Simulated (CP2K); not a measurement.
# C2H4ClF (1-chloro-2-fluoroethane) at PM3

What is the vertical ionisation energy of C2H4ClF (1-chloro-2-fluoroethane) at PM3? 

Program for the calculation: CP2K 2026.2.

5 further runs of the same task are left out: 4 that didn't finish, 1 set aside as unsound or not needed.

## (1) The structure to begin with

The species is C2H4ClF (8 atoms), meant as a singlet with charge 0. SMILES: `FCCCl`. The coordinates come from a PBE0-D4/def2-TZVP relaxation. This is one conformer, not always the lowest.

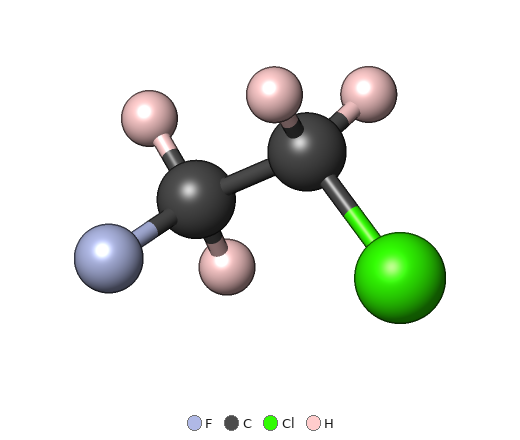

The structure, seen from a chosen angle (fluorine light blue, carbon dark grey, chlorine green, hydrogen pink).

## (2) The energy at PM3

File calc.inp:

```
&GLOBAL
   PROJECT_NAME calc
   RUN_TYPE ENERGY
   PRINT_LEVEL MEDIUM
&END

&FORCE_EVAL
   METHOD QS
   &DFT
      CHARGE 0
      MULTIPLICITY 1
      &QS
         METHOD PM3
         EPS_DEFAULT 1.0E-10
         &SE
            &COULOMB
               CUTOFF [angstrom] 50
               RC_RANGE [angstrom] 0
            &END
            &EXCHANGE
               CUTOFF [angstrom] 50
               RC_RANGE [angstrom] 0
            &END
         &END
      &END
      &POISSON
         PERIODIC NONE
         POISSON_SOLVER ANALYTIC
      &END
      &SCF
         SCF_GUESS ATOMIC
         EPS_SCF 1.0E-06
         MAX_SCF 100
         ADDED_MOS 4
         &DIAGONALIZATION
            ALGORITHM STANDARD
         &END
         &MIXING
            METHOD DIRECT_P_MIXING
            ALPHA 0.4
         &END
      &END
      # extra output
      &PRINT
         &MOMENTS
            PERIODIC F
            REFERENCE COM
            MAX_MOMENT 1
         &END
         &MO ON
            ENERGIES T
            OCCUPATION_NUMBERS T
            NDIGITS 6
            &EACH
               QS_SCF 0
            &END
            ADD_LAST NUMERIC
         &END
         &HIRSHFELD OFF
         &END
      &END
   &END
   # atoms, cell and kinds
   &SUBSYS
      # vacuum box
      &CELL
         ABC [angstrom] 18.6 18.9 18.7
         PERIODIC NONE
      &END
      &COORD
         SCALED T
         F    0.42892742   0.52538915   0.56896578
         C    0.49308978   0.53453571   0.53358556
         C    0.51696129   0.46676111   0.49911444
         Cl   0.45998387   0.44148598   0.42718021
         H    0.48608172   0.57639815   0.49384920
         H    0.53358333   0.55094524   0.57281979
         H    0.51676452   0.42360185   0.53775294
         H    0.57107258   0.47313889   0.47760321
      &END
   &END
&END
```

Launch:

```
$ OMP_NUM_THREADS=1 cp2k.psmp calc.inp > calc.out
```

The log of the run (excerpt; [...] marks lines left out):

```text
CP2K| version string:                                       CP2K version 2026.2
[...]
 GLOBAL| Method name                                                        CP2K
[...]
 GLOBAL| Run type                                                         ENERGY
[...]
                             - Atoms:                                          8
[...]
                             - Spherical basis functions:                     20
[...]
 Number of electrons:                                                         26
[...]
     1 P_Mix/Diag. 0.40E+00    0.0     0.69495654       -33.8401990920 -3.38E+01
[...]
    16 DIIS/Diag.  0.11E-06    0.0     0.00000025       -38.8094244913 -2.03E-11
  *** SCF run converged in    16 steps ***
  Core-core repulsion energy [eV]:                           1617.95292517845178
  Core Hamiltonian energy [eV]:                             -1682.61277932205485
  Two-electron integral energy [eV]:                        -1982.79658588413645
  Electronic energy [eV]:                                   -2674.01107226412296
  Total energy [eV]:                                        -1056.05814708567141
  Atomic reference energy [eV]:                              1053.39991603944554
  Heat of formation [kcal/mol]:                               -61.30026904653942
[...]
 SE_DIPOLE| Moment [Debye]         -2.13237299      -0.53012759      -0.23049097
 SE_DIPOLE| Derivative [a.u.]       0.00000000       0.00000000       0.00000000
 ENERGY| Total FORCE_EVAL ( QS ) energy [hartree]            -38.809424491331974
[...]
```

It took 0.28 s on 1 thread of Arm Neoverse V1, shared host.

## (3) The doublet cation

File molecule.inp:

```
&global
  project_name molecule
  run_type ENERGY
  print_level MEDIUM
&end global
&force_eval
  method QS
  &dft
    charge 1
    multiplicity 2
    unrestricted_kohn_sham T
    &qs
      method PM3
      eps_default 1.0E-10
      &se
        &coulomb
          cutoff [angstrom] 50
          rc_range [angstrom] 0
        &end coulomb
        &exchange
          cutoff [angstrom] 50
          rc_range [angstrom] 0
        &end exchange
      &end se
    &end qs
    # isolated system
    &poisson
      periodic NONE
      poisson_solver ANALYTIC
    &end poisson
    &scf
      scf_guess ATOMIC
      eps_scf 1.0E-06
      max_scf 100
      added_mos 4
      &diagonalization
        algorithm STANDARD
      &end diagonalization
      &mixing
        method DIRECT_P_MIXING
        alpha 0.4
      &end mixing
    &end scf
    &print
      &moments
        periodic F
        reference COM
        max_moment 1
      &end moments
      &mo ON
        energies T
        occupation_numbers T
        ndigits 6
        &each
          qs_scf 0
        &end each
        add_last NUMERIC
      &end mo
      &hirshfeld OFF
      &end hirshfeld
    &end print
  &end dft
  &subsys
    # box in angstrom
    &cell
      abc 18.6 18.9 18.7
      periodic NONE
    &end cell
    &coord
      SCALED T
      F    0.42892742   0.52538915   0.56896578
      C    0.49308978   0.53453571   0.53358556
      C    0.51696129   0.46676111   0.49911444
      Cl   0.45998387   0.44148598   0.42718021
      H    0.48608172   0.57639815   0.49384920
      H    0.53358333   0.55094524   0.57281979
      H    0.51676452   0.42360185   0.53775294
      H    0.57107258   0.47313889   0.47760321
    &end coord
  &end subsys
&end force_eval
```

Launch:

```
$ OMP_NUM_THREADS=1 cp2k.psmp -i molecule.inp > molecule.out 2>&1
```

The log of the run (excerpt; [...] marks lines left out):

```text
CP2K| version string:                                       CP2K version 2026.2
[...]
 GLOBAL| Method name                                                        CP2K
[...]
 GLOBAL| Run type                                                         ENERGY
[...]
                             - Atoms:                                          8
[...]
                             - Spherical basis functions:                     20
[...]
 Number of electrons:                                                         13
[...]
     1 P_Mix/Diag. 0.40E+00    0.0     0.34572044       -33.2826373564 -3.33E+01
[...]
    31 DIIS/Diag.  0.12E-06    0.0     0.00000024       -38.4278282375  7.53E-13
  *** SCF run converged in    31 steps ***
  Core-core repulsion energy [eV]:                           1617.95292517845178
  Core Hamiltonian energy [eV]:                             -1634.49673985807976
  Two-electron integral energy [eV]:                        -2058.26114053105539
  Electronic energy [eV]:                                   -2663.62731012360746
  Total energy [eV]:                                        -1045.67438494515568
  Atomic reference energy [eV]:                              1053.39991603944554
  Heat of formation [kcal/mol]:                               178.15499344188299
[...]
 SE_DIPOLE| Moment [Debye]         -1.89864466       2.58400809       4.45535801
 SE_DIPOLE| Derivative [a.u.]       0.00000000       0.00000000       0.00000000
 ENERGY| Total FORCE_EVAL ( QS ) energy [hartree]            -38.427828237526825
[...]
```

Run time: 0.34 s. Hardware: 1 thread of Arm Neoverse V1, shared host.

## (4) What came out

Level: PM3.

| quantity | value |
| --- | --- |
| singlet C2H4ClF: total energy | -38.80942 Eh |
| singlet C2H4ClF: dipole moment | 2.21 D |
| singlet C2H4ClF: HOMO energy | -10.58 eV |
| singlet C2H4ClF: LUMO energy | 0.95 eV |
| singlet C2H4ClF: HOMO–LUMO gap | 11.53 eV |
| singlet C2H4ClF: heat of formation | -61.3 kcal/mol |
| doublet cation: total energy | -38.42783 Eh |
| doublet cation: HOMO energy (highest over α and β) | -17.40 eV |
| doublet cation: LUMO energy (lowest over α and β) | -10.19 eV |
| doublet cation: heat of formation | 178.2 kcal/mol |
| vertical ionisation energy (to the doublet cation) | 10.384 eV |

The vertical ionisation energy comes to 10.38 eV (1002 kJ/mol).
